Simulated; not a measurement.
Run report: CH10Si2, nudged elastic band (part 2 of 2)

Continued. System: CH10Si2. Method: RKS PBE/def2-SVP. One setting was made poor on purpose. It belongs to a series of runs on one base structure; here: band between the two ends.

Geometry of the input (Å):
```
Si -0.6815  0.5248  1.5038
C  0.3628  -1.0088  1.8750
H  -2.0368  0.1383  0.9718
H  -0.8835  1.3514  2.7475
H  -0.0071  1.3962  0.4749
H  0.4714  -0.8517  -1.7547
Si 0.3007  0.3199  -2.6839
H  0.5162  -1.6113  0.9563
H  1.3585  -0.7216  2.2688
H  -0.1344  -1.6509  2.6303
H  0.5245  -0.1387  -4.0993
H  1.3016  1.3863  -2.3392
H  -1.0925  0.8662  -2.5515
```

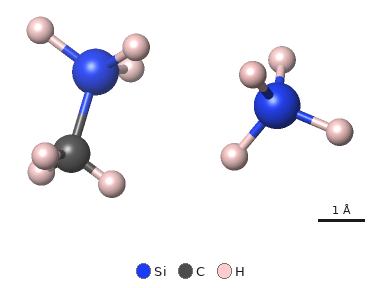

The input geometry (ball-and-stick view, seen at a tilt).

```
Total energy: -16935.14369464 eV, -622.3550517254 hartree
Atom 0 at    -0.647857     0.652878     0.772516 Å, force     0.004031    -0.015241    -0.165695 eV/Å
Atom 1 at     0.548394    -1.117201     1.109424 Å, force     0.072326     0.126387    -0.082192 eV/Å
Atom 2 at    -1.732506    -0.308549     0.297451 Å, force     0.040939    -0.017412     0.068325 eV/Å
Atom 3 at    -1.548641     1.577255     1.626203 Å, force     0.070321    -0.127640     0.041198 eV/Å
Atom 4 at     0.638216     1.460668     0.860149 Å, force    -0.027524    -0.007046     0.184343 eV/Å
Atom 5 at     0.403566    -0.423955    -0.154816 Å, force    -0.175522     0.086365    -0.046077 eV/Å
Atom 6 at     0.020986     0.551353    -1.701603 Å, force     0.044036    -0.107333    -0.009464 eV/Å
Atom 7 at     0.178845    -2.069187     0.672463 Å, force    -0.011838     0.070474     0.084565 eV/Å
Atom 8 at     1.651295    -1.030140     1.014398 Å, force    -0.026463    -0.043700     0.164895 eV/Å
Atom 9 at     0.309157    -1.138184     2.198481 Å, force     0.040336     0.004701    -0.074769 eV/Å
Atom 10 at     0.289950    -0.756180    -2.415311 Å, force    -0.067709     0.004074    -0.082383 eV/Å
Atom 11 at     1.146554     1.505781    -1.997254 Å, force     0.012781    -0.026422    -0.020189 eV/Å
Atom 12 at    -1.257959     1.095463    -2.282203 Å, force     0.024286     0.052792    -0.062557 eV/Å
Dipole moment:     0.188132    -0.288920     0.127805 e Å
this run last wrote the band of iteration 7 to [file]
```

## The last band as extended XYZ (Å, eV, eV/Å)
```
13
Properties=species:S:1:pos:R:3:forces:R:3 image=0 energy=-16938.42921
Si   -0.6815    0.5248    1.5038    0.0064  -0.0026   0.0124
C     0.3628   -1.0088    1.8750   -0.0191   0.0000  -0.0103
H    -2.0368    0.1383    0.9718    0.0074  -0.0024  -0.0005
H    -0.8835    1.3514    2.7475    0.0015  -0.0099  -0.0063
H    -0.0071    1.3962    0.4749    0.0000  -0.0064  -0.0008
H     0.4714   -0.8517   -1.7547   -0.0011   0.0205  -0.0103
Si    0.3007    0.3199   -2.6839    0.0012  -0.0164  -0.0125
H     0.5162   -1.6113    0.9563   -0.0028   0.0111   0.0173
H     1.3585   -0.7216    2.2688    0.0007   0.0000   0.0003
H    -0.1344   -1.6509    2.6303    0.0068   0.0092  -0.0119
H     0.5245   -0.1387   -4.0993   -0.0002   0.0046   0.0180
H     1.3016    1.3863   -2.3392   -0.0060  -0.0081   0.0004
H    -1.0925    0.8662   -2.5515    0.0052   0.0005   0.0043
13
Properties=species:S:1:pos:R:3:forces:R:3 image=1 energy=-16938.38146
Si   -0.6735    0.5295    1.3631   -0.0025   0.0062   0.0110
C     0.3775   -1.0149    1.6844    0.0132  -0.0216   0.0099
H    -1.9535    0.1739    0.6539   -0.0129  -0.0017   0.0268
H    -1.0290    1.2205    2.6525    0.0124   0.0050   0.0217
H     0.0662    1.5254    0.5065   -0.0102  -0.0066  -0.0018
H     0.4260   -0.6616   -1.2980    0.0055  -0.0118  -0.0366
Si    0.2821    0.3224   -2.4240    0.0057  -0.0138  -0.0111
H     0.2659   -1.7480    0.8610    0.0133   0.0154  -0.0050
H     1.4526   -0.7563    1.7619   -0.0043   0.0155   0.0397
H     0.0764   -1.5138    2.6266   -0.0273  -0.0036   0.0089
H     0.5395   -0.3937   -3.7192   -0.0004   0.0170  -0.0400
H     1.2798    1.4308   -2.2473    0.0071   0.0003  -0.0127
H    -1.1099    0.8858   -2.4216    0.0004  -0.0003  -0.0108
13
Properties=species:S:1:pos:R:3:forces:R:3 image=2 energy=-16938.22259
Si   -0.6533    0.5218    1.2290   -0.0161  -0.0171   0.0617
C     0.3939   -1.0386    1.5524    0.0174  -0.0246   0.0442
H    -1.7863    0.2047    0.2907   -0.0158   0.0659   0.0263
H    -1.2790    1.0967    2.4703    0.0488  -0.0744   0.1426
H     0.1999    1.6168    0.6387   -0.0840   0.0170  -0.0151
H     0.4442   -0.3944   -0.9301    0.0232  -0.0386  -0.1010
Si    0.2499    0.3531   -2.2121    0.0309  -0.0288  -0.0617
H     0.0582   -1.8786    0.9112   -0.0326   0.0303   0.0397
H     1.4619   -0.8576    1.3150   -0.0269   0.0335   0.0542
H     0.3317   -1.3739    2.6050   -0.0260   0.0167   0.0753
H     0.4734   -0.6369   -3.3149    0.0249   0.0480  -0.1761
H     1.2469    1.4736   -2.2666    0.0336  -0.0020  -0.0729
H    -1.1415    0.9131   -2.2888    0.0225  -0.0259  -0.0170
13
Properties=species:S:1:pos:R:3:forces:R:3 image=3 energy=-16937.23210
Si   -0.6156    0.5249    1.0146    0.0130  -0.3034   0.3899
C     0.4508   -1.0625    1.3559   -0.1447   0.1441   0.4424
H    -1.7356   -0.0256    0.1680    0.0104   0.4318  -0.2104
H    -1.4251    1.3127    2.0230    0.1778  -0.4197   0.6310
H     0.4120    1.5695    0.6493   -0.3557   0.1927  -0.3701
H     0.4057   -0.2798   -0.5817   -0.0014   0.2312  -0.7568
Si    0.1584    0.4122   -1.9054    0.2459  -0.2423  -0.2299
H     0.1024   -1.9392    0.7664   -0.1306   0.1999   0.1447
H     1.5271   -0.9212    1.1118   -0.1814   0.1477   0.1535
H     0.3731   -1.3181    2.4229    0.0878  -0.2332   0.3644
H     0.3594   -0.7708   -2.7877    0.0717  -0.0235  -0.6014
H     1.1873    1.4898   -2.0696    0.1084  -0.0370  -0.1235
H    -1.2000    1.0083   -2.1676    0.0989  -0.0883   0.1662
13
Properties=species:S:1:pos:R:3:forces:R:3 image=4 energy=-16935.14365
Si   -0.6479    0.6529    0.7725    0.0040  -0.0152  -0.1657
C     0.5484   -1.1172    1.1094    0.0723   0.1264  -0.0822
H    -1.7325   -0.3085    0.2975    0.0409  -0.0174   0.0683
H    -1.5486    1.5773    1.6262    0.0703  -0.1276   0.0412
H     0.6382    1.4607    0.8601   -0.0275  -0.0070   0.1843
H     0.4036   -0.4240   -0.1548   -0.1755   0.0864  -0.0461
Si    0.0210    0.5514   -1.7016    0.0440  -0.1073  -0.0095
H     0.1788   -2.0692    0.6725   -0.0118   0.0705   0.0846
H     1.6513   -1.0301    1.0144   -0.0265  -0.0437   0.1649
H     0.3092   -1.1382    2.1985    0.0403   0.0047  -0.0748
H     0.2899   -0.7562   -2.4153   -0.0677   0.0041  -0.0824
H     1.1466    1.5058   -1.9973    0.0128  -0.0264  -0.0202
H    -1.2580    1.0955   -2.2822    0.0243   0.0528  -0.0626
13
Properties=species:S:1:pos:R:3:forces:R:3 image=5 energy=-16937.17203
Si   -0.7721    0.9223    0.5545   -0.2212   0.4942  -0.2473
C     0.6931   -1.3103    1.0291    0.3300  -0.4749   0.0407
H    -1.6484   -0.3190    0.5479    0.2207   0.0546   0.4904
H    -1.6703    1.9019    1.2824   -0.1357   0.4064  -0.6121
H     0.5897    1.2994    1.1085   -0.2718  -0.3266   0.4331
H     0.4664   -0.6616    0.1490    0.0931  -0.2942   0.4812
Si   -0.0945    0.7337   -1.7392   -0.2539   0.2285  -0.1664
H     0.2824   -2.2878    0.7293    0.2900  -0.3809   0.0741
H     1.7902   -1.2621    1.1029    0.2713  -0.4307   0.0744
H     0.2672   -1.0458    2.0217    0.0025   0.1857  -0.4713
H     0.2394   -0.6836   -2.2161   -0.1709   0.2651   0.3726
H     1.1389    1.5457   -2.0392   -0.1024   0.1114  -0.0396
H    -1.2820    1.1670   -2.5309   -0.0517   0.1614  -0.4298
13
Properties=species:S:1:pos:R:3:forces:R:3 image=6 energy=-16938.35181
Si   -0.8571    1.1066    0.4596   -0.0412   0.0790   0.0274
C     0.8139   -1.5421    1.0759    0.0588  -0.1046   0.1107
H    -1.6474   -0.1339    0.7864    0.0000   0.1114   0.1236
H    -1.7412    2.2818    0.7786   -0.0094   0.1192  -0.2443
H     0.3831    1.2501    1.3057   -0.1679   0.0057   0.0466
H     0.5955   -0.8796    0.2224    0.0848  -0.0969  -0.0357
Si   -0.1641    0.8498   -1.7911   -0.0525   0.0629  -0.0315
H     0.4323   -2.5474    0.8271    0.0985  -0.1362   0.0551
H     1.9059   -1.5442    1.2357    0.0711  -0.1529   0.0383
H     0.3040   -1.1576    1.9788    0.0735  -0.0974  -0.0416
H     0.1869   -0.5924   -2.0795   -0.0614   0.0934   0.0653
H     1.0668    1.6679   -2.0809   -0.0528   0.0577  -0.0193
H    -1.2787    1.2409   -2.7189   -0.0015   0.0589  -0.0945
13
Properties=species:S:1:pos:R:3:forces:R:3 image=7 energy=-16938.59005
Si   -0.9275    1.2869    0.3737   -0.0089   0.0226   0.0092
C     0.9087   -1.8145    1.1877    0.0104  -0.0175   0.0002
H    -1.8166    0.1450    0.7889   -0.0091   0.0260   0.0036
H    -1.7052    2.5703    0.5028    0.0074   0.0055  -0.0259
H     0.2554    1.3512    1.3030   -0.0260   0.0141  -0.0088
H     0.7084   -1.2699    0.2461    0.0118  -0.0290   0.0118
Si   -0.2080    0.9810   -1.8512   -0.0053   0.0142  -0.0008
H     0.6058   -2.8706    1.0645    0.0181  -0.0226   0.0156
H     1.9889   -1.7566    1.4167    0.0077  -0.0235   0.0115
H     0.3307   -1.3561    2.0113    0.0089  -0.0175  -0.0036
H     0.2963   -0.4230   -2.0575    0.0003   0.0092  -0.0019
H     0.9086    1.9365   -2.1786   -0.0084   0.0139  -0.0050
H    -1.3455    1.2198   -2.8077   -0.0068   0.0044  -0.0059
13
Properties=species:S:1:pos:R:3:forces:R:3 image=8 energy=-16938.61688
Si   -1.0466    1.5080    0.2922   -0.0032  -0.0014   0.0129
C     1.0537   -2.0955    1.2849    0.0016  -0.0045  -0.0065
H    -2.0348    0.4469    0.7000    0.0076   0.0093  -0.0045
H    -1.7284    2.8500    0.3556    0.0059  -0.0098   0.0026
H     0.0989    1.5038    1.2698   -0.0073  -0.0007  -0.0083
H     0.9503   -1.6325    0.2850    0.0061  -0.0011   0.0120
Si   -0.2689    1.1081   -1.8940    0.0092   0.0009  -0.0264
H     0.7266   -3.1511    1.2355   -0.0032   0.0100   0.0064
H     2.1118   -2.0521    1.6045   -0.0046   0.0041  -0.0087
H     0.4270   -1.5468    2.0128   -0.0037  -0.0054  -0.0048
H     0.3357   -0.2685   -1.9990   -0.0069   0.0199   0.0035
H     0.7814    2.1220   -2.2697   -0.0207  -0.0165   0.0062
H    -1.4066    1.2078   -2.8778    0.0193  -0.0048   0.0157
```

## Results in brief

- outcome: converged
- highest image above the start: 3.286 eV
- highest image above the end: 3.473 eV
- wall time: 79 s (CPU time 2.6 min)
- peak memory: 0.13 GiB

## Remarks

A deliberately poor setting: loose force. Whether the highest image is a saddle point, and of what order, was not checked.

Hardware used: 2 threads of Arm Neoverse V2. The host was shared with other jobs. The program was a development build.
